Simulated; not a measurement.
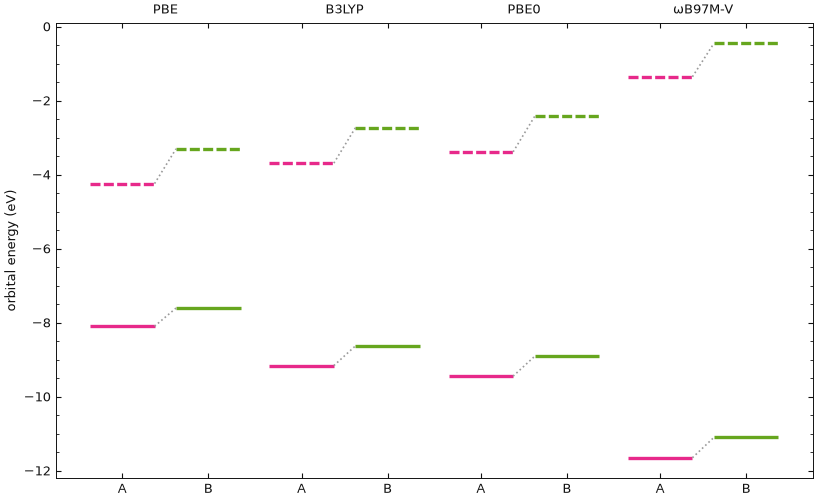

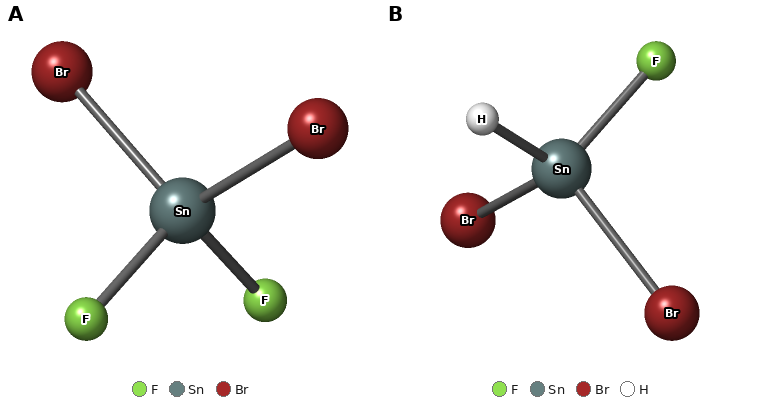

One change: A, SnBr₂F₂ (SMILES [F][Sn]([F])([Br])[Br]), becomes B, SnHBr₂F (SMILES [F][SnH]([Br])[Br]). F on Sn is replaced by H. HOMO (solid) and LUMO (dashed) computed in def2-TZVPP at PBE0-D4/def2-TZVP geometries, both minima by their frequencies, gas phase.

### What does the change do to HOMO and LUMO?

PBE: the HOMO rises by 0.49 eV, the LUMO rises by 0.94 eV, and the separation goes from 3.85 to 4.30 eV. B3LYP: the HOMO rises by 0.53 eV, the LUMO rises by 0.95 eV, and the separation goes from 5.47 to 5.89 eV. PBE0: the HOMO rises by 0.54 eV, the LUMO rises by 0.96 eV, and the separation goes from 6.06 to 6.48 eV. ωB97M-V: the HOMO rises by 0.55 eV, the LUMO rises by 0.90 eV, and the separation goes from 10.29 to 10.65 eV.

### Do the functionals agree on the effect?

They agree on the direction for both levels; the HOMO shift lies between 0.49 and 0.55 eV and the LUMO shift between 0.90 and 0.96 eV, while the separations themselves differ by up to 6.4 eV between functionals.

Note: core potentials past krypton; spin-orbit coupling is left out, and with Sn it can shift these values.
